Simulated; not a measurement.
# C3H10OSi: one change and its effect

System: C3H10OSi, SMILES CC(C)O[SiH3].
Method of run 1: RKS PBE0-D4/def2-TZVPP.

The geometry comes from this level: PBE0-D4/def2-TZVP. Text and figures count atoms from 1; the logs count them from 0 in places.

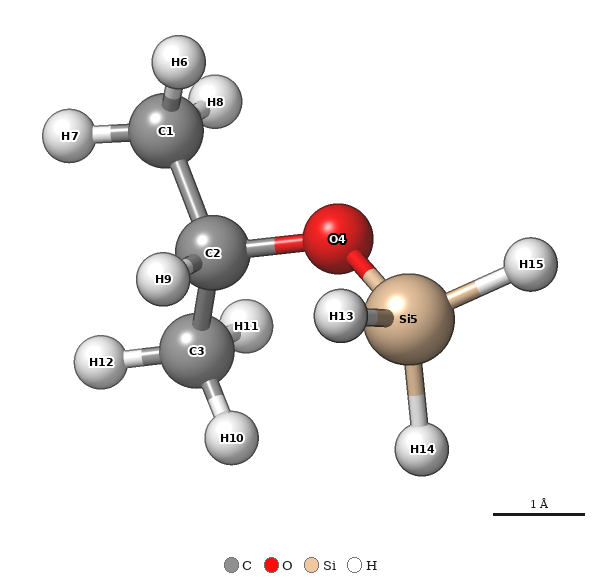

Figure 1. The structure (ball-and-stick view, seen at a tilt; atoms are numbered from 1 in the order of the input).

## Input, run 1
```yaml
crystal:
  periodic: [false, false, false]
  atoms:
    - {symbol: C, position_ang: [-0.467656, -0.753061, 1.661455]}
    - {symbol: C, position_ang: [0.178240, -0.265027, 0.384107]}
    - {symbol: C, position_ang: [0.413378, -1.385345, -0.609185]}
    - {symbol: O, position_ang: [-0.676702, 0.720751, -0.184750]}
    - {symbol: Si, position_ang: [-0.145611, 1.974954, -1.097995]}
    - {symbol: H, position_ang: [-0.623436, 0.075704, 2.353900]}
    - {symbol: H, position_ang: [0.159908, -1.502139, 2.149546]}
    - {symbol: H, position_ang: [-1.438482, -1.203118, 1.440161]}
    - {symbol: H, position_ang: [1.144298, 0.200814, 0.632628]}
    - {symbol: H, position_ang: [0.876416, -1.010724, -1.524650]}
    - {symbol: H, position_ang: [-0.536654, -1.856125, -0.873370]}
    - {symbol: H, position_ang: [1.071170, -2.146134, -0.182529]}
    - {symbol: H, position_ang: [0.945611, 2.704968, -0.391770]}
    - {symbol: H, position_ang: [0.388549, 1.530000, -2.416252]}
    - {symbol: H, position_ang: [-1.310929, 2.863882, -1.311997]}
basis:
  gaussian: {orbitals: def2-TZVPP}
hamiltonian: {xc: pbe0, dispersion: d4}
output: {orbitals: {seedname: orbitals}}
```

Hardware: 4 CPU threads, shared host.

## Output (run 1)
```
Functional definition: PBE0
  parameter a = 0.25
  parameter kappa = 0.804
  parameter beta = 0.06672455060314922
  exchange = (1 - a)*pbe_x(kappa = kappa, mu = beta*pi^2/3) + a*exact_x
  correlation = pbe_c(beta = beta)
1572 factors; their error is unknown
mean field evaluation 1: about -13182.8653 eV, gradient 6.8e1 eV
mean field evaluation 2: about -13174.4585 eV, gradient 9.2e1 eV
mean field evaluation 4: about -13192.4662 eV, gradient 4.6e0 eV
mean field evaluation 8: about -13192.5083 eV, gradient 6.7e-2 eV
mean field evaluation 16: about -13192.5109 eV, gradient 4.8e-5 eV
mean field -13192.51087685 eV, -484.8158325190 hartree, gradient 4.8e-5 eV, S^2 0.000000; 0 other end points of the search recorded, 0 dependent functions left out
reference -13192.51091475 eV, -484.8158339119 hartree; 25, 25 occupied and 281, 281 virtual orbitals, 1572 factors
Total energy: -13192.76189023 eV, -484.8250570906 hartree
```

The input of run 2 differs as follows (lines with − go, lines with + come):
```diff
-  gaussian: {orbitals: def2-TZVPP}
+  gaussian: {orbitals: def2-SVP}
```

How does run 2 compare with run 1?

The total energy of run 2 is 205.0 kcal/mol higher, which measures the change of settings and not a stability. The HOMO goes from −8.04 to −7.94 eV. The LUMO goes from 0.40 to 0.88 eV. The basis functions go from 306 to 124.

## Output (run 2)
```
Functional definition: PBE0
  parameter a = 0.25
  parameter kappa = 0.804
  parameter beta = 0.06672455060314922
  exchange = (1 - a)*pbe_x(kappa = kappa, mu = beta*pi^2/3) + a*exact_x
  correlation = pbe_c(beta = beta)
1393 factors; their error is unknown
mean field evaluation 1: about -13176.4826 eV, gradient 5.6e1 eV
mean field evaluation 2: about -13171.8044 eV, gradient 7.4e1 eV
mean field evaluation 4: about -13183.5680 eV, gradient 2.8e0 eV
mean field evaluation 8: about -13183.5836 eV, gradient 3.4e-2 eV
mean field evaluation 16: about -13183.6200 eV, gradient 1.7e-5 eV
mean field -13183.62003988 eV, -484.4891002870 hartree, gradient 1.7e-5 eV, S^2 0.000000; 0 other end points of the search recorded, 0 dependent functions left out
reference -13183.62007024 eV, -484.4891014028 hartree; 25, 25 occupied and 99, 99 virtual orbitals, 1393 factors
Total energy: -13183.87104572 eV, -484.4983245815 hartree
```

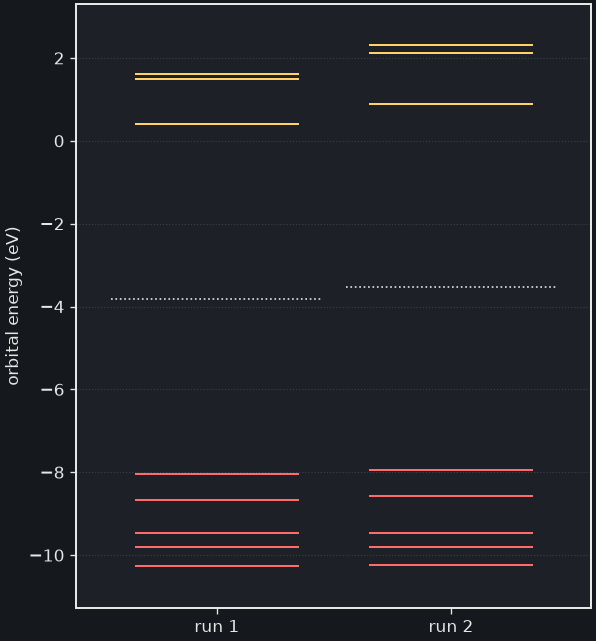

Figure 2. The five highest filled and three lowest empty orbital energies of the two runs; the dotted lines part filled from empty levels. The HOMO–LUMO gap is 8.43 eV in run 1 and 8.82 eV in run 2.

## The two runs side by side

```csv
quantity,run 1,run 2
outcome,converged,converged
total energy (hartree),−484.825057,−484.498325
HOMO (eV),−8.04,−7.94
LUMO (eV),0.40,0.88
basis functions,306,124
wall time (shared host),4.8 s,2.2 s
```
